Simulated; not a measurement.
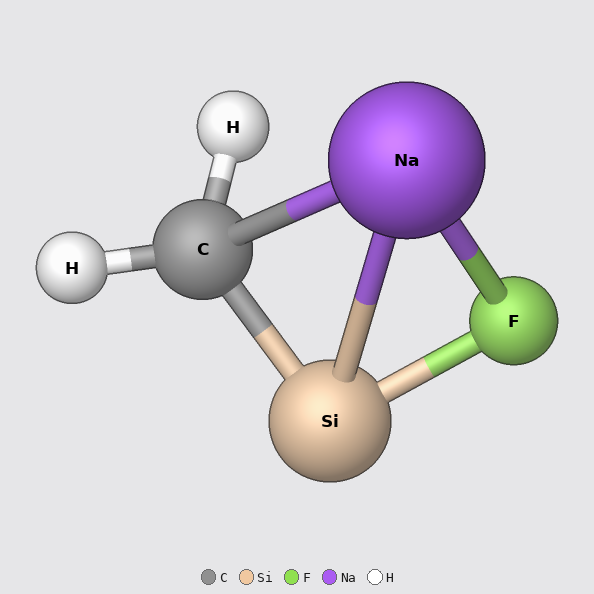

The computed structure is the end point of a PBE0-D4/def2-TZVP optimisation. No frequency run is at hand to confirm it as a minimum. Properties computed with RKS PBE0-D4/def2-TZVPP.

What does the calculation give?

The species is CH₂FNaSi.
- HOMO energy (Kohn–Sham orbital): −5.41 eV
- LUMO energy (Kohn–Sham orbital): −1.45 eV
- HOMO–LUMO gap: 3.96 eV

The PBE0-D4/def2-TZVPP run behind this (6 atoms in its input) needed 2.5 s of wall time on 2 threads of Arm Neoverse V1. The host was shared, and the program was a development build.
